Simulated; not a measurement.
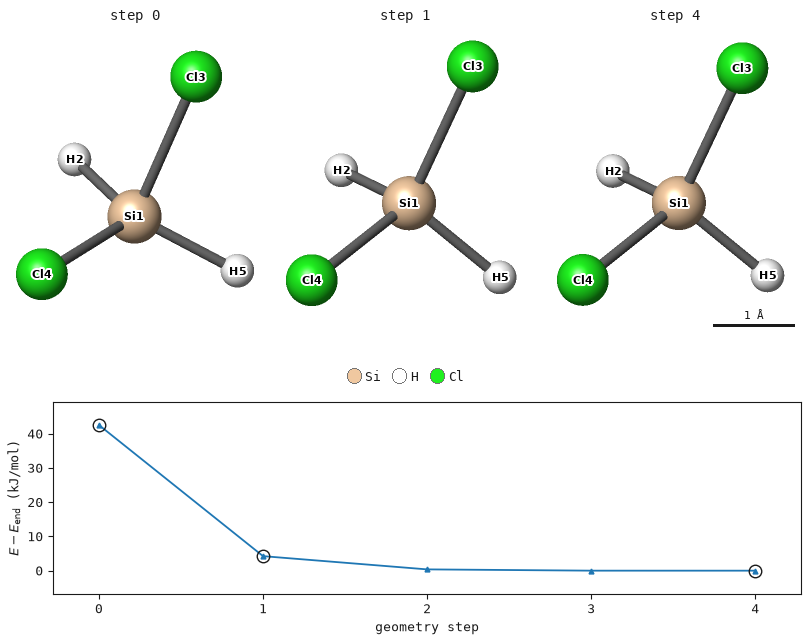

Frames of a relaxation of SiH₂Cl₂, marked on the history of the run. Style: ball-and-stick. Shown from a free direction.

All numbers below come from RKS PBE0-D4/def2-TZVP. (force threshold 0.005 eV/Å; at most 200 steps)

**What happens along the run?**

The atom that moves furthest after the best rigid fit is Si1 (0.20 Å). Largest moves by element: Si 0.20 Å, H 0.15 Å, Cl 0.14 Å. Near-neighbour distances that change, for instance: Si1–Cl3 2.111 → 2.040 Å, Si1–Cl4 2.071 → 2.040 Å, Si1–H2 1.491 → 1.475 Å. Among the angles between lasting bonds that change: H2–Si1–Cl3 95.6° → 108.5°, Cl3–Si1–H5 98.0° → 108.5°, Cl3–Si1–Cl4 99.6° → 110.1°. After 4 geometry steps the energy has fallen by 42.5 kJ/mol. The largest force component goes from 1.8 to 0.0027 eV/Å. From step 0 to 1: Si1 moves most (0.20 Å), energy −38.3 kJ/mol. From step 1 to 4: H atoms move most (0.04 Å), energy −4.24 kJ/mol.

```tsv
step	E − E(0), kJ/mol	largest force component, eV/Å
0	0.00	1.7716
1	-38.30	0.6069
2	-42.17	0.1773
3	-42.54	0.0097
4	-42.54	0.0027
```

The PBE0-D4/def2-TZVP relaxation behind this (5 atoms in its input) needed 3.8 s of wall time on 8 threads of Arm Neoverse V1. Launch command: `dft run in.yaml --threads 8 --pin off --events-out ev --progress --plain --max-ram 19148MiB`. The host was shared with other jobs. The program was a development build.
